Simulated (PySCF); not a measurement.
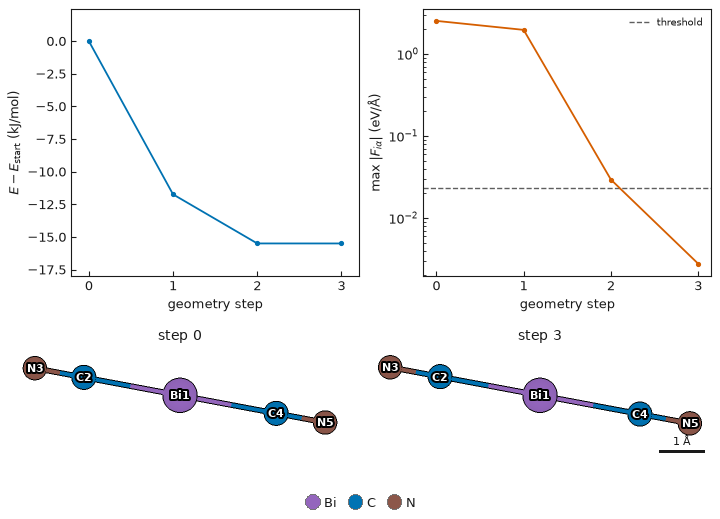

First and last geometry of a relaxation of C₂BiN₂ (charge +1), with the history of the run. A ball-and-stick model, seen at a tilt.

Computed with RKS TPSS, Bi def2-SVP with ECP60, C def2-SVP, N def2-SVP; non-relativistic Hamiltonian with scalar-relativistic core potentials; density fitting (PySCF).

The input:
```
mol = gto.M(atom='''
Bi     0.00000     0.00000     0.00000
C      0.00000     0.00000     2.29900
N      0.00000     0.00000     3.46900
C      0.00000     0.00000    -2.29900
N      0.00000     0.00000    -3.46900''',
    basis={'Bi': 'def2-SVP', 'C': 'def2-SVP', 'N': 'def2-SVP'},
    ecp={'Bi': 'def2-SVP'},
    charge=1, spin=0)
mf = dft.RKS(mol, xc='TPSS')
mf.grids.atom_grid = (50, 194)  # f atoms: at least (60, 302), unpruned
mf = mf.density_fit()  # Bi def2-universal-JKFIT, C def2-universal-JKFIT, N def2-universal-JKFIT
mf.conv_tol = 1e-08; mf.max_cycle = 55
mf.kernel(dm0)
# quasi-Newton relaxation in Cartesian coordinates to a largest gradient under 0.00045 Eh/bohr, steps kept in the point group
```

Run as
```bash
OMP_NUM_THREADS=2 python run.py
```

Q: Read the history and describe the run.

A: It converged. After 3 geometry steps the energy has fallen by 15.5 kJ/mol. The largest force component goes from 2.5 to 0.0028 eV/Å. The largest moves after the best rigid fit, 0.11 Å, are those of N3 and N5. By element the largest moves are N 0.11 Å, C 0.09 Å. Bi stays in place. Some distances before and after: Bi1–C2 2.299 → 2.388 Å, C2–N3 1.170 → 1.193 Å. The run took 7.5 s on 2 threads of AMD EPYC 9R45 96-Core Processor (Zen 5) (shared host), peak memory 0.5 GiB.
